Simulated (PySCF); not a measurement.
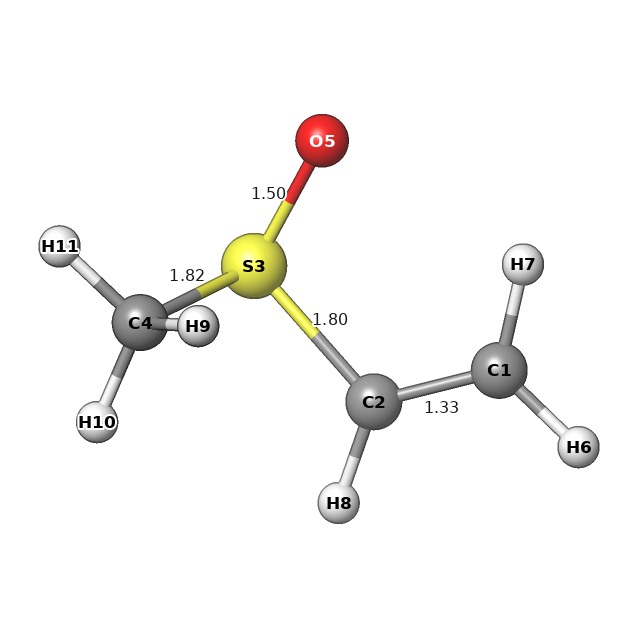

The numbers beside the sticks are distances in Å. Sticks don't show bond order. Computed geometry: PBE0-D3(BJ)/def2-SVP optimisation. No frequency run is at hand to confirm it as a minimum.

> Which of the marked bonds are single, double, triple or aromatic?

C1–C2 double; C2–S3 single; S3–C4 single; S3–O5 double.

> Give the structure as SMILES.

C=C[S@@](C)=O

Time and hardware: the PBE0-D3(BJ)/def2-SVP geometry optimisation behind this (11 atoms in its input) needed 17 s of wall time on one thread (processor not recorded).
